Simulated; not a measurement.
# States layer by layer in F/Mo(100)

The density of states of F/Mo(100), projected onto the atoms of each layer (PBE, 6 × 6 k-points in the plane). Symbols along the top name the layers, the dashed line is the Fermi level. The brightest or darkest 1 % of values share one colour.

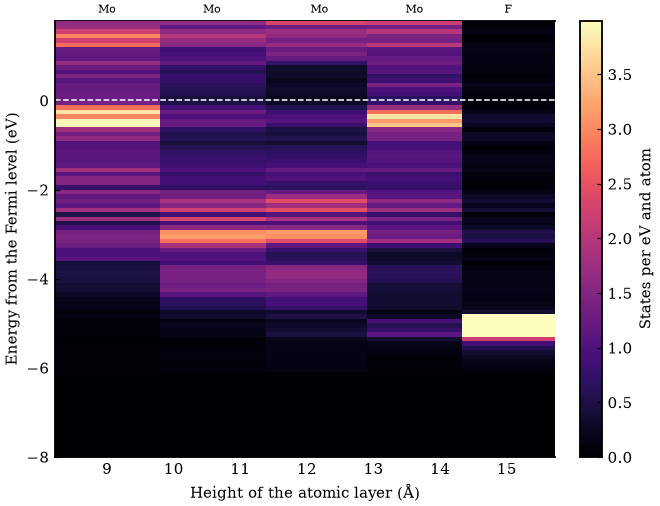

The filled F states in this window gather around −5.2 eV: 84 % of them lie within 0.75 eV of it. Within 1 eV of the Fermi level the Mo layer at 9.0 Å has the most states, 1.85 per eV and atom, and the F layer at 15.0 Å the fewest, 0.17. There is one F atom to 19.8 Å² of surface. F sits on the upper face alone, in hollows; whether it would rather sit elsewhere isn't told here. The lower face is bare. Only some of the empty bands were computed, so the map stops below the last of them and may lack states near its top.

The run (relaxation of atoms and DOS, PBE, Mo8F, 18 atoms, k-mesh 6×6×1, cutoff 420 eV) took 5.3 min on 4 threads of Arm Neoverse V1, shared host.
